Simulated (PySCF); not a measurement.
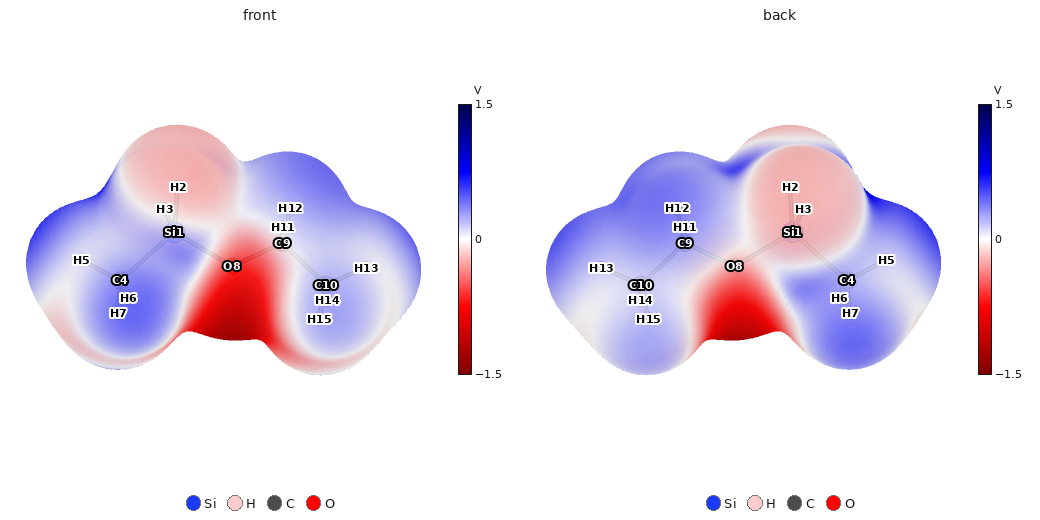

*C3H10OSi (SiH2Me(OEt)). The electrostatic potential painted on the density surface at 0.001 e/bohr³, seen from the front and from behind; red is negative and blue positive.*

Geometry: PBE0-D3(BJ)/def2-SVP.

Level of theory: PySCF, PBE0/pcSseg-1, SCF density, gas phase, non-relativistic.

```yaml
atoms:
  - { symbol: Si, position_ang: [0.5757, 1.2698, 0.3830] }
  - { symbol: H, position_ang: [0.5706, 1.3502, 1.8808] }
  - { symbol: H, position_ang: [2.0041, 1.3258, -0.0712] }
  - { symbol: C, position_ang: [-0.4174, 2.6556, -0.3670] }
  - { symbol: H, position_ang: [-0.0144, 3.6323, -0.0566] }
  - { symbol: H, position_ang: [-1.4683, 2.5982, -0.0452] }
  - { symbol: H, position_ang: [-0.3903, 2.6035, -1.4659] }
  - { symbol: O, position_ang: [-0.1193, -0.1651, -0.1068] }
  - { symbol: C, position_ang: [0.3507, -1.4342, 0.2740] }
  - { symbol: C, position_ang: [-0.5488, -2.5000, -0.3069] }
  - { symbol: H, position_ang: [1.3902, -1.5826, -0.0803] }
  - { symbol: H, position_ang: [0.3773, -1.5223, 1.3784] }
  - { symbol: H, position_ang: [-0.1988, -3.5045, -0.0247] }
  - { symbol: H, position_ang: [-1.5791, -2.3723, 0.0572] }
  - { symbol: H, position_ang: [-0.5650, -2.4303, -1.4048] }
```

**Describe the electrostatic potential map.**

The most negative region (about −1.2 V, or −28 kcal/mol for a unit charge) lies over O8, the most positive (about +0.8 V, or +18 kcal/mol for a unit charge) over Si1. O8 is a likely acceptor of a hydrogen bond.

The PBE0/pcSseg-1 NMR shielding run behind this (15 atoms in its input) took 15 s of wall time on one thread of AMD EPYC 7R43, with a peak memory of 0.7 GiB. The host was shared, so the time is rough.
